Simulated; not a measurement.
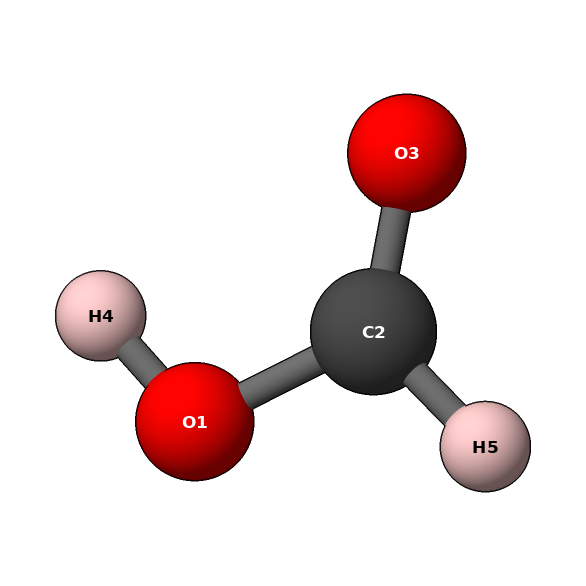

The questions are on Mulliken charges. Computed geometry: PBE0-D4/def2-TZVP optimisation. No frequency run is at hand to confirm it as a minimum. Method: RKS PBE0-D4/def2-TZVP.

Q: Which atom carries the highest charge (most positive or least negative)?

A: H4 (0.33 e).

Q: And the lowest?

A: O1 (−0.35 e).

List the Mulliken charges.

| atom | value (e) |
| --- | --- |
| O1 | −0.35 |
| C2 | 0.22 |
| O3 | −0.30 |
| H4 | 0.33 |
| H5 | 0.10 |

Mulliken values depend strongly on the basis set and can even reverse the polarity of a bond.

The PBE0-D4/def2-TZVP relaxation behind this (5 atoms in its input) took 1.4 s (wall time) on 4 threads of AMD EPYC 9R45. The host was shared, and the program was a development build.
